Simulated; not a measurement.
SiH₅O₂Br: several calculations on one system

## 1. Relaxation

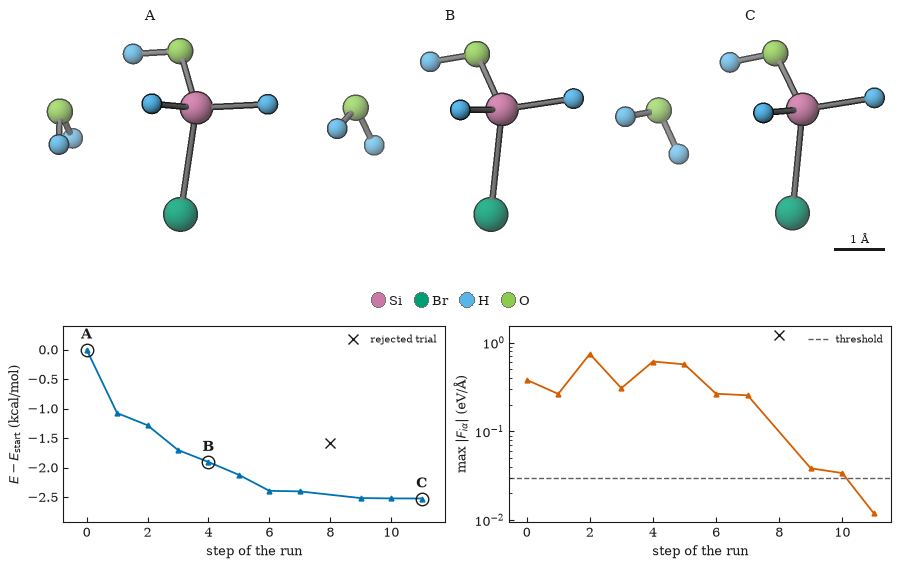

Frames of a relaxation of SiH₅O₂Br, marked on the history of the run. Style: ball-and-stick. Shown at a tilt.

The run was meant to prepare an end point of a later path (reaction) calculation, from a guessed geometry; whether the relaxed structure still is that end point isn't judged here.

Method: RKS PBE0/def2-SVP. (no spin polarisation; force threshold 0.03 eV/Å; at most 50 steps)

Q: Describe the path.

A: Over 10 accepted moves (11 points after the start) the energy falls by 2.52 kcal/mol. The largest force component goes from 0.38 to 0.012 eV/Å. The line search rejected the trial step at point 8 of the run, counted from 0. The atom that moves furthest after the best rigid fit is an H atom (0.93 Å). By element the largest moves are H 0.93 Å, O 0.31 Å, Br 0.24 Å, Si 0.14 Å. Among the contacts that change: Br–Si 2.295 → 2.262 Å, H–O 0.975 → 0.983 Å. Among the angles between lasting bonds that change: Si–O–H 108.8° → 113.3°, H–O–H 101.9° → 104.4°. From step 0 to 4: an H atom moves most (0.55 Å), energy −1.91 kcal/mol. From step 4 to 11: an H atom moves most (0.39 Å), energy −0.62 kcal/mol.

```tsv
step	E − E(0), kcal/mol	largest force component, eV/Å	note
0	0.00	0.3819	
1	-1.08	0.2651	
2	-1.28	0.7485	
3	-1.70	0.3075	
4	-1.91	0.6141	
5	-2.12	0.5709	
6	-2.39	0.2663	
7	-2.40	0.2555	
8	-1.58	1.2330	rejected
9	-2.52	0.0384	
10	-2.52	0.0339	
11	-2.52	0.0119
```

## 2. Relaxation

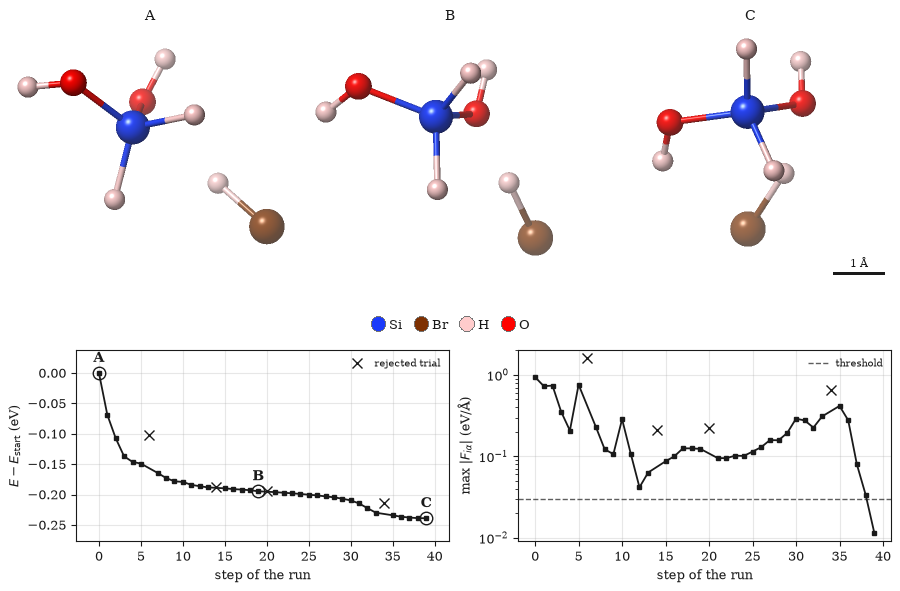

Frames of a relaxation of SiH$_{5}$O$_{2}$Br, marked on the history of the run. A ball-and-stick model, seen from a free direction.

The run was meant to prepare an end point of a later path (reaction) calculation, from a guessed geometry; whether the relaxed structure still is that end point isn't judged here.

Theory: RKS PBE0/def2-SVP. Set-up: no spin polarisation; force threshold 0.03 eV/Å; at most 50 steps.

What happens along the run?

Over 35 accepted moves (39 points after the start) the energy falls by 0.239 eV. Largest force component: 0.94 eV/Å at the start, 0.012 eV/Å at the end. The line search rejected the trial steps at points 6, 14, 20, 34 of the run, counted from 0. The largest move after the best rigid fit is that of the Br atom, 2.64 Å. By element the largest moves are Br 2.64 Å, H 2.00 Å, O 1.41 Å, Si 0.57 Å. Some distances before and after: O–Si 1.729 → 1.690 Å, Br–H 1.474 → 1.454 Å, O–Si 1.657 → 1.651 Å, H–O 0.961 → 0.966 Å. Bond angles that change, for instance: Si–O–H 113.5° → 116.2°, H–Si–O 111.8° → 109.6°, Si–O–H 118.1° → 116.0°. The run took 92 s on 2 threads of AMD EPYC 7R13 Processor (Zen 3), with other jobs on the host, peak memory 0.24 GiB. From step 0 to 19: the Br atom moves most (1.60 Å), energy −0.195 eV. From step 19 to 39: the Br atom moves most (1.69 Å), energy −0.044 eV.

| step | E − E(0), eV | largest force component, eV/Å | note |
| --- | --- | --- | --- |
| 0 | 0.0000 | 0.9395 |  |
| 1 | -0.0689 | 0.7276 |  |
| 2 | -0.1074 | 0.7388 |  |
| 3 | -0.1372 | 0.3520 |  |
| 4 | -0.1463 | 0.2075 |  |
| 5 | -0.1491 | 0.7589 |  |
| 6 | -0.1024 | 1.5915 | rejected |
| 7 | -0.1645 | 0.2281 |  |
| 8 | -0.1728 | 0.1223 |  |
| 9 | -0.1783 | 0.1065 |  |
| 10 | -0.1792 | 0.2862 |  |
| 12 | -0.1863 | 0.0418 |  |
| 13 | -0.1883 | 0.0634 |  |
| 15 | -0.1898 | 0.0871 |  |
| 16 | -0.1910 | 0.1001 |  |
| 18 | -0.1929 | 0.1254 |  |
| 19 | -0.1947 | 0.1237 |  |
| 21 | -0.1960 | 0.0953 |  |
| 22 | -0.1971 | 0.0952 |  |
| 24 | -0.1991 | 0.1013 |  |
| 25 | -0.2003 | 0.1145 |  |
| 27 | -0.2030 | 0.1586 |  |
| 28 | -0.2046 | 0.1576 |  |
| 30 | -0.2097 | 0.2903 |  |
| 31 | -0.2146 | 0.2762 |  |
| 33 | -0.2299 | 0.3096 |  |
| 34 | -0.2135 | 0.6520 | rejected |
| 36 | -0.2365 | 0.2777 |  |
| 37 | -0.2379 | 0.0796 |  |
| 39 | -0.2390 | 0.0116 |  |

Limits of the set-up: the start holds two separate molecules, 2.3 Å apart at their closest, whose relative position is a soft coordinate and is computed without a dispersion correction.

## 3. Path

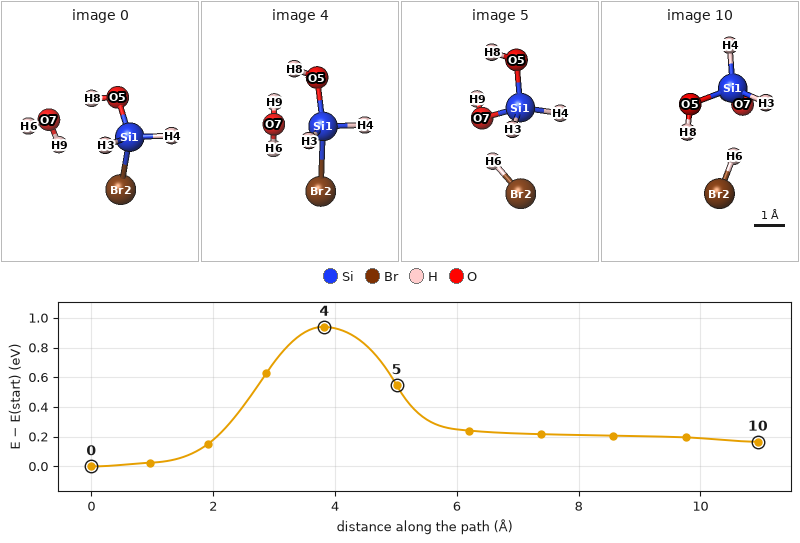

A search for the minimum-energy path of SiH₅O₂Br by the nudged elastic band. Images are numbered from 0 (start) to 10 (end). A ball-and-stick model, seen from a free direction.

Method: RKS PBE0/def2-SVP. Run with 9 movable images; climbing image; force threshold 0.05 eV/Å; iteration limit 60; starting path through a guess of the saddle point.

Describe the mechanism and the energy profile.

Breaking: H6–O7 (0.96 → 0.98 at the top → 1.82 Å), Si1–Br2 (2.26 → 2.47 at the top → 3.80 Å). Forming: Br2–H6 (3.87 → 2.29 at the top → 1.45 Å), Si1–O7 (3.38 → 2.03 at the top → 1.69 Å). The highest point, image 4, lies 0.94 eV above the start and 0.77 eV above the end; the end is at +0.17 eV relative to the start. The band converged in 35 iterations, with a climbing image at the top. At the top, the vibrational analysis gives one imaginary mode (147i cm⁻¹), as a transition state must have.

Cost: 11 min on 2 threads of AMD EPYC 7R13 Processor (Zen 3), on a shared host, peak memory 0.27 GiB.
